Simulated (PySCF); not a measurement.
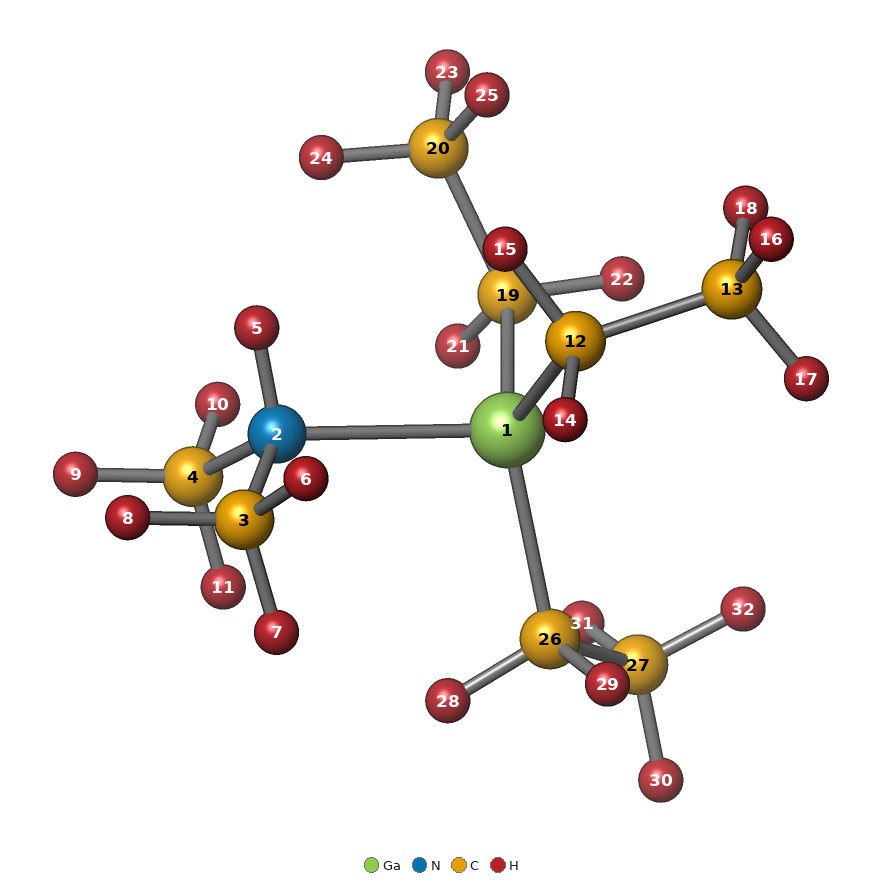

The computed structure is the end point of a PBE0-D3(BJ)/def2-SVP optimisation. No frequency run is at hand to confirm it as a minimum.

Q: Describe the coordination of atom 19.

A: C19 has 4 neighbours (Ga1 at 2.01, C20 at 1.53, H21 at 1.10, H22 at 1.10 Å); the arrangement is tetrahedral.

Q: What is the geometry at C26?

A: C26 has 4 neighbours (Ga1 at 2.01, C27 at 1.53, H28 at 1.11, H29 at 1.10 Å); the arrangement is tetrahedral.

Q: Describe the coordination of atom 12.

A: C12 has 4 neighbours (Ga1 at 2.01, C13 at 1.53, H14 at 1.11, H15 at 1.11 Å); the arrangement is tetrahedral.

Q: What is the geometry at C4?

A: C4 has 4 neighbours (N2 at 1.46, H9 at 1.10, H10 at 1.10, H11 at 1.10 Å); the arrangement is tetrahedral.

Q: Which bond is the longest?

A: Ga1–N2, 2.172 Å.

Q: What is the dihedral angle N2–Ga1–C19–C20?

A: 56° in size, that is gauche.

Cost: the PBE0-D3(BJ)/def2-SVP geometry optimisation behind this (32 atoms in its input) took 2.2 min of wall time on 2 threads of AMD EPYC 9R45, with a peak memory of 1.8 GiB. The host was shared with other jobs, which can slow a run.
